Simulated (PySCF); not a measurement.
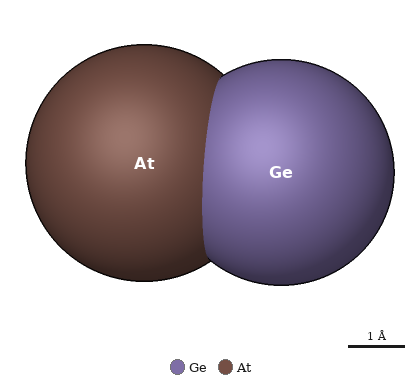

A diatomic species, drawn at its CCSD(T)/def2-SVP bond length. State: charge +1, singlet. Program: PySCF 2.14.0; Ge def2-SVP, At def2-SVP with ECP60; scalar-relativistic core potentials.

Give the equilibrium distance, the harmonic wavenumber and the dissociation energy to ground-configuration atoms with CAM-B3LYP/def2-SVP; CCSD(T)/def2-SVP; HF/def2-SVP; MP2/def2-SVP; PBE0/def2-SVP; PBEsol/def2-SVP; SCS-MP2/def2-SVP; TPSS/def2-SVP; r2SCAN/def2-SVP.

The species is GeAt(+).

```tsv
level	r_e (Å)	ω_e (cm⁻¹)	D_e (eV)
CAM-B3LYP/def2-SVP	2.486	275	3.47
CCSD(T)/def2-SVP	2.518	263	3.43
HF/def2-SVP	2.497	274	2.08
MP2/def2-SVP	2.498	277	3.46
PBE0/def2-SVP	2.493	272	3.77
PBEsol/def2-SVP	2.501	265	4.38
SCS-MP2/def2-SVP	2.503	274	3.28
TPSS/def2-SVP	2.513	260	4.03
r2SCAN/def2-SVP	2.499	268	3.92
```

The run warned: large T1 diagnostic.
